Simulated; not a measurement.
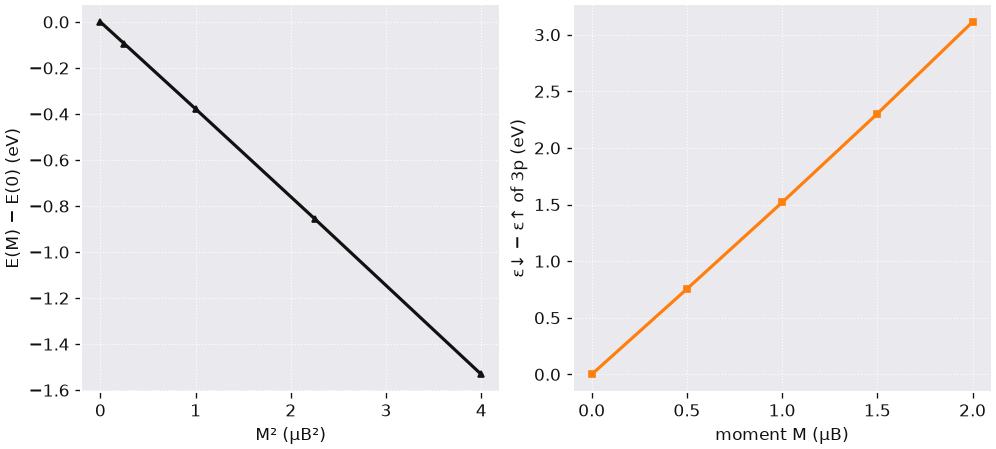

For Cl³⁺ in [Ne] 3s2 3p2, the spin moment of the 3p shell is fixed at a series of values. Theory: scalar-relativistic Kohn-Sham, PBE, spin-polarised, spherical densities, finite nucleus (computed with the in-house radial solver). The plot shows the energy and the exchange splitting.

Question: Describe both curves.

Answer: The energy falls with the moment, to −1.53 eV at M = 2 μB, the largest moment run, in line with Hund's first rule (at fractional spins the functional's fractional-spin error adds to the fall). A fit E = −I M²/4 gives an exchange integral I of about 1.5 eV, and the exchange splitting grows nearly in proportion to M, to 3.11 eV (1.6 eV per μB).

Run times: 5 timed runs behind this took 0.1 to 0.11 s of wall time each (median 0.1 s), on one thread (processor not recorded).
